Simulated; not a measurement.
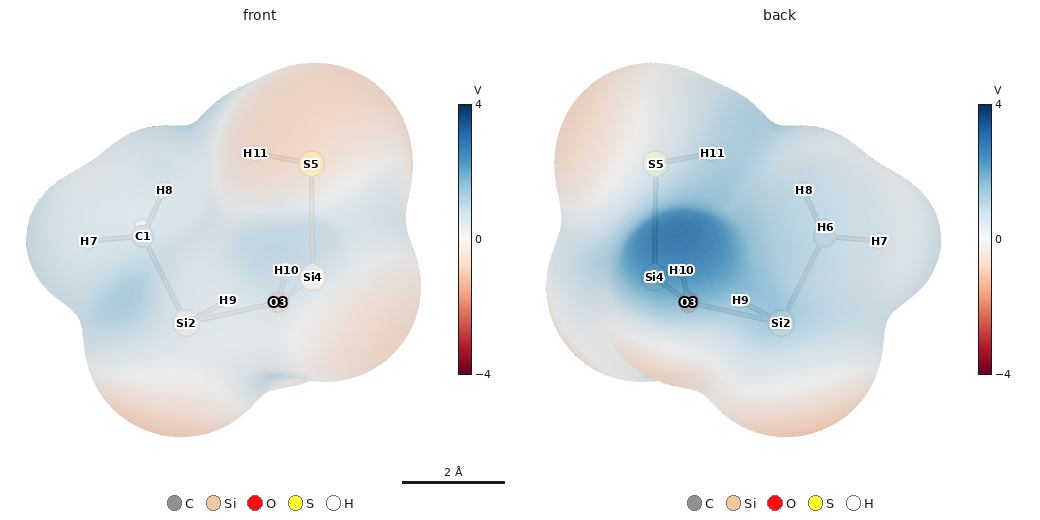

Figure. CH6OSSi2. The electrostatic potential painted on the density surface at 0.002 e/bohr³, seen from the front and from behind; red is negative and blue positive.

The calculation used RKS BLYP/def2-SVP.

```xyz
11

C    -1.5678   -0.3238    0.4305
Si   -0.0992   -0.3108    1.7042
O     1.3066   -1.0462    0.5631
Si    2.0220    0.6289    0.0403
S     1.1449    0.8149   -2.0113
H    -1.8204   -1.3713    0.1508
H    -2.4606    0.0765    0.9597
H    -1.4439    0.2658   -0.5021
H     0.7144    1.0822    1.1404
H     1.0871   -1.6791   -0.1531
H    -0.0644    0.1952   -1.8603
```

Describe the electrostatic potential map.

Answer. The most negative region (about −0.9 V) lies over H9, the most positive (about +2.9 V) over H10.

Run time: the BLYP/def2-SVP relaxation behind this (11 atoms in its input) took 29 s of wall time on 2 threads of AMD EPYC 9R45 (Zen 5), with a peak memory of 0.18 GiB. The host was shared, so the time is rough. The program was a development build.
